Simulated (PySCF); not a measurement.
## A study: C$_{3}$H$_{8}$N, doublet, SMILES `CC[CH]N`

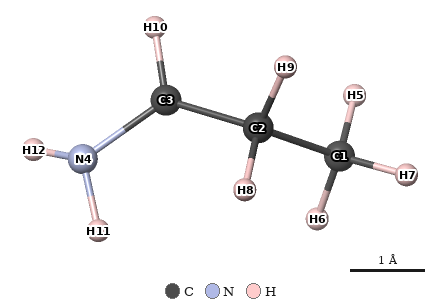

The molecule, with its atoms numbered as below. No frequency check shows the geometry to be a minimum.

Coordinates in Å:

```
C1      -1.7280   -0.3809    0.2054
C2      -0.5906    0.4297   -0.4454
C3       0.6546    0.3944    0.3558
N4       1.7885   -0.2706   -0.1186
H5      -1.9445    0.0082    1.1973
H6      -1.4439   -1.4265    0.3025
H7      -2.6317   -0.3210   -0.3973
H8      -0.3968    0.0233   -1.4417
H9      -0.9415    1.4607   -0.5643
H10      0.8060    1.0680    1.1782
H11      1.5730   -1.0375   -0.7423
H12      2.4440   -0.5404    0.6028
```

## 1. Bonding charge

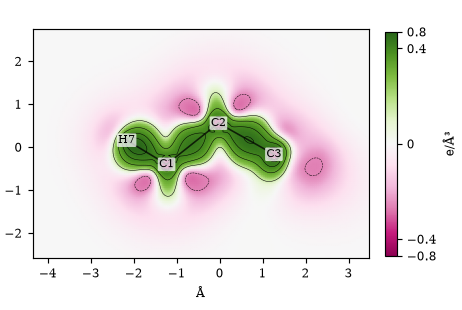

Deformation density (molecule less spherical, spin-averaged free atoms) in the plane of C1, C2, C3 and H7; colour scale in e/Å³, logarithmic beyond ±0.1; green: gain, pink: loss.

Level of theory: HF/def2-SVPD (PySCF), at a geometry from GFN2-xTB. The stability of the open-shell solution wasn't checked. GFN2-xTB doesn't know the spin state, so this open-shell geometry is rough.

Q: Describe the bonding that the map shows.

A: C1–H7: +0.68 e/Å³ at the bond critical point (bond length 1.09 Å). C2–C3: +0.61 e/Å³ at the bond critical point (bond length 1.48 Å). C1–C2: +0.52 e/Å³ at the bond critical point (bond length 1.54 Å). In all, 2.5 electrons gather in the regions of gain relative to the promolecule.

## 2. Local ionisation energy

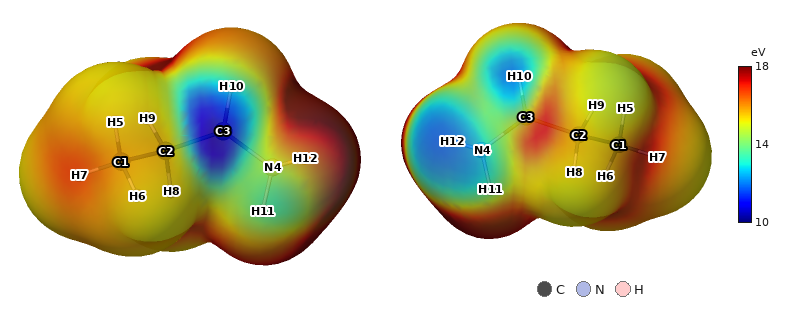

Average local ionisation energy on the surface of electron density 0.001 a.u. (back view left, front view right).

Q: Locate the minima of the map.

A: The lowest value is 10.6 eV, over C3, off the plane of its three bonds (2.1 Å). Further minima include 11.8 eV, 2.0 Å from N4; 11.9 eV, over C3, off the plane of its three bonds (2.0 Å); 14.7 eV, 1.4 Å from H9. For comparison, the highest occupied orbital lies at −7.4 eV.

## 3. Spin density

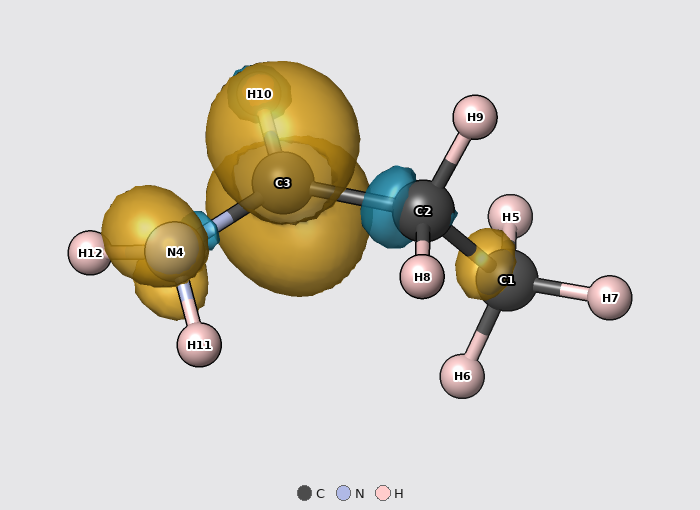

Spin density ρα − ρβ at ±0.05 e/Å³ (yellow: excess α, teal: excess β).

Q: How is the spin shared among the atoms?

A: Hirshfeld spin populations: C3 +0.69, N4 +0.14 and C1 +0.04. ⟨S²⟩ = 0.76, against 0.75 for a pure state. The picture also shows regions of β spin from spin polarisation; the Hirshfeld sums, whose atoms overlap, net them against the α spin of neighbours.

## 4. In an electric field

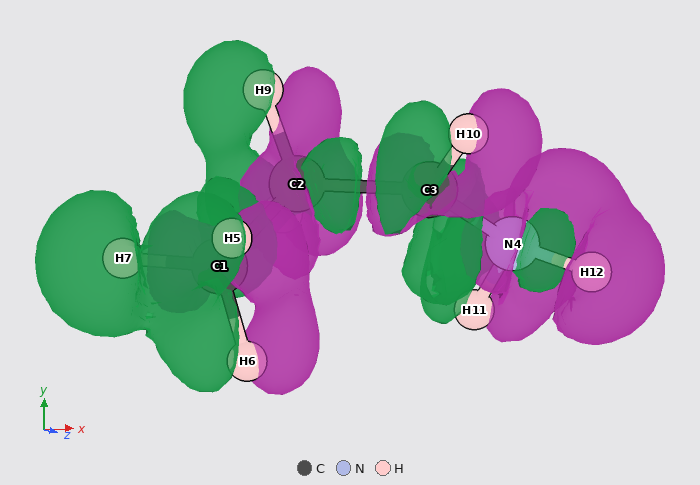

Change of the electron density in a uniform field of 0.26 V/Å, surfaces at ±0.002 e/Å³ (green: gain, purple: loss).

PySCF calculation, HF/def2-SVPD, gas phase; geometry: GFN2-xTB. The stability of the open-shell solution wasn't checked. GFN2-xTB doesn't know the spin state, so this open-shell geometry is rough.

The field was applied in both directions; the picture shows the one opposite to the script's first.

Q: Along which Cartesian direction does the field point?

A: Along +x: electrons gather on the −x side, against the field.

Q: What dipole is induced, and what polarisability does it imply?

A: The induced dipole is 0.66 D (along the field); α along this axis, from the fields in both directions, is 51 bohr³ (7.6 Å³).

## 5. Removing or adding an electron

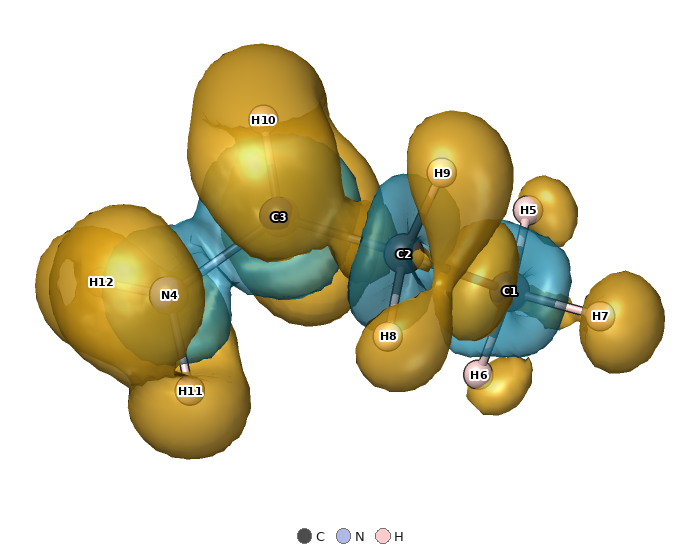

Fukui function f⁻ = ρ(N) − ρ(N−1) at fixed geometry, surfaces at ±0.02 e/Å³ (yellow positive, teal negative).

PySCF calculation, PBE0/def2-SVP, gas phase; geometry: GFN2-xTB. GFN2-xTB doesn't know the spin state, so this open-shell geometry is rough.

Q: On which atoms does the density change most on removal of an electron?

A: f⁻ (Hirshfeld-condensed) is largest on C3 (0.28) and N4 (0.18); the vertical ionisation energy is 6.12 eV (to the singlet cation, which needn't be its lowest state). Condensed values hint at sites of electrophilic attack but needn't mark the atom that reacts. Orbital relaxation makes it negative in places (0.23 e in all).

The PySCF runs shown took 4 s, 7.6 s and 35 s on 1 thread of Arm Neoverse V2, on a shared host.
